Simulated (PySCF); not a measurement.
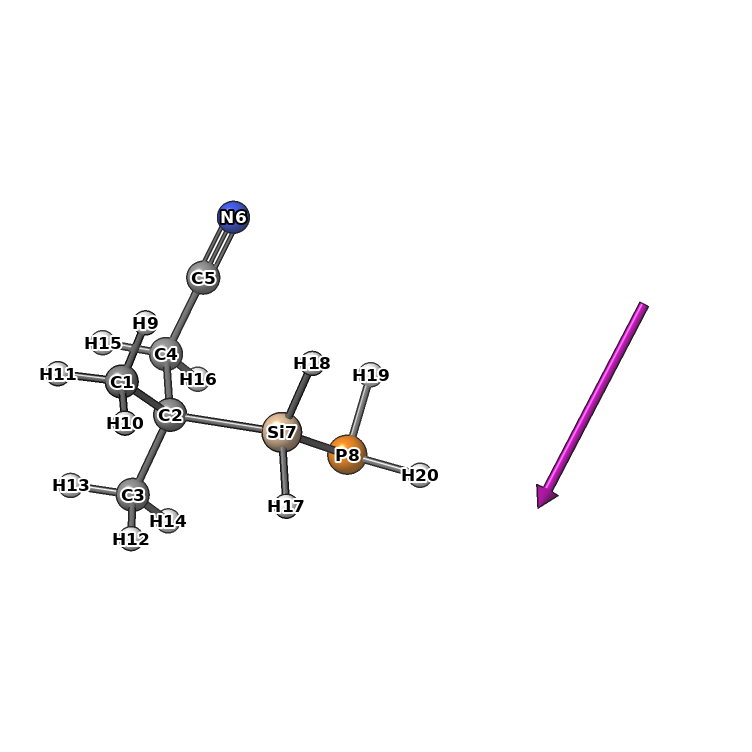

The arrow beside the molecule shows the direction of the dipole moment, from the negative to the positive end (its length means nothing). The geometry was computed by an optimisation with GFN2-xTB. No frequency run is at hand to confirm it as a minimum. Properties computed with PBE0/pcSseg-1, gas phase (PySCF 2.14.0).

How large is the dipole moment?

Answer. 3.22 D; it points from the side of N6 to the side of H12 (the outermost atoms at the two ends).

The geometry is semi-empirical. Around P, Si such bond lengths and angles can be off by a tenth of an ångström or more and by several degrees, and values that hang on the shape move with them.

Run time: the PBE0/pcSseg-1 NMR shielding run behind this (20 atoms in its input) needed 71 s of wall time on one thread of Arm Neoverse N1, with a peak memory of 0.97 GiB. The host was shared, so the time is rough.
